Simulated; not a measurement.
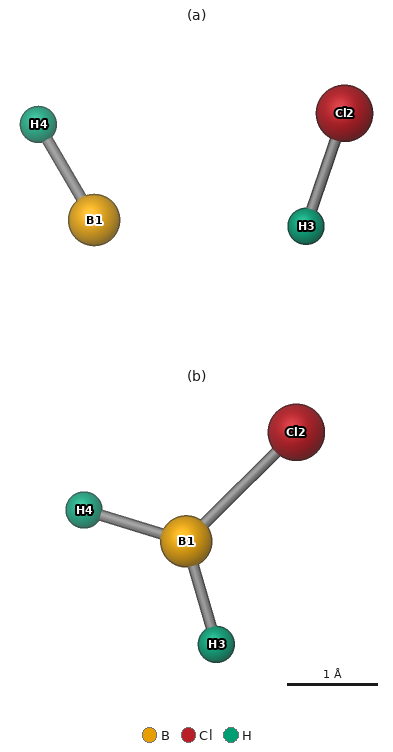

The structure of BH2Cl before (top) and after (bottom) a relaxation, at one scale.

Style: ball-and-stick. Shown face on.

The run was meant to prepare an end point of a later path (reaction) calculation, from a guessed geometry; whether the relaxed structure still is that end point isn't judged here.

Level of theory: RKS PBE0-D4/def2-SVP.

Input file:
```yaml
crystal:
  periodic: [false, false, false]
  atoms:
    - { symbol: B, position_ang: [-0.284567, 0.0, -0.854455] }
    - { symbol: Cl, position_ang: [1.447758, 0.0, 1.66464] }
    - { symbol: H, position_ang: [1.763793, 0.0, 0.365756] }
    - { symbol: H, position_ang: [-1.390684, 0.0, -0.288941] }
basis:
  gaussian: { orbitals: def2-SVP }
hamiltonian:
  xc: pbe0
  dispersion: d4
relax:
  f_tol: 0.03
  max_steps: 50
```

Command:
```bash
dft run input.yaml --threads 1 --pin off --max-ram 2048MiB --backend cpu --events-out ev --progress --plain --runs-dir out
```

Question: What changed between the two?

Answer: The atom that moves furthest after the best rigid fit is H3 (1.19 Å). By element the largest moves are H 1.19 Å, B 1.13 Å, Cl 0.72 Å. Near-neighbour distances that change, for instance: B1–Cl2 3.057 → 1.739 Å, Cl2–H3 1.337 → 2.540 Å, B1–H3 2.384 → 1.203 Å, B1–H4 1.242 → 1.203 Å. New bonds form, among them: B1–Cl2 (3.06 → 1.74 Å), B1–H3 (2.38 → 1.20 Å). Bonds break, among them: Cl2–H3 (1.34 → 2.54 Å). The energy falls by 112.9 kcal/mol in 11 geometry steps. The largest force component goes from 1 to 0.02 eV/Å.

Limits of the set-up: the start holds two separate molecules, 2.4 Å apart at their closest, whose relative position is a soft coordinate.

Cost: the PBE0-D4/def2-SVP relaxation behind this (4 atoms in its input) took 10 s of wall time on one thread of Arm Neoverse V1, with a peak memory of 0.098 GiB. The host was shared, and the program was a development build.
